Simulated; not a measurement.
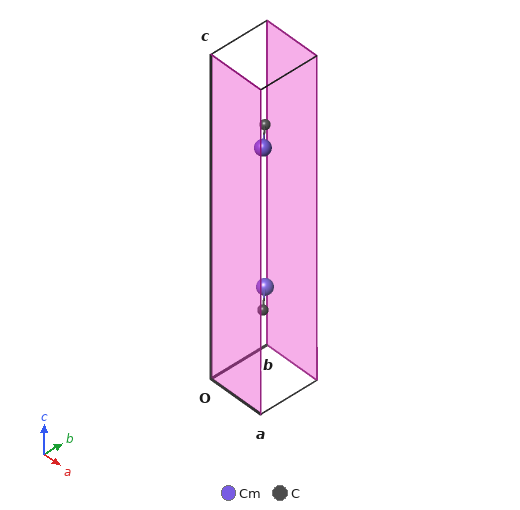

Every member of one family of equally spaced planes, hx + ky + lz = a whole number, that cuts the unit cell is shaded (one member passes through the origin O). Crystal: CmC, the geometry relaxed at fixed volume with DFT LDA, scalar-relativistic, plane waves, PAW; the starting structure was generated, so it need not be a known form of this composition. The drawing is computed from the coordinates (standard cell, symmetry found to 0.002 Å).

a = 3.792 Å, b = 3.792 Å, c = 12.557 Å, α = 90.00°, β = 90.00°, γ = 120.00°.

Which (hkl) family is drawn?

Answer. (0 1 0), in four indices (0 1 −1 0); the opposite sign names the same planes. The member next to the origin meets the axes a never, b at 1, c never.

What is the spacing?

Answer. d = 3.284 Å.

Which atoms of the cell lie in these planes (within 0.03 Å)?

Answer. No atom.

The space group is No. 194, P6₃/mmc. How many reflections hkl are equivalent to this one (itself included), and does it occur?

Answer. 6 reflections are equivalent in the Laue class 6/mmm. The space group allows the reflection.

Timing: the LDA fixed-volume relaxation behind this (4 atoms in its input) took 56 s on 4 threads (processor not recorded). The program was a development build.
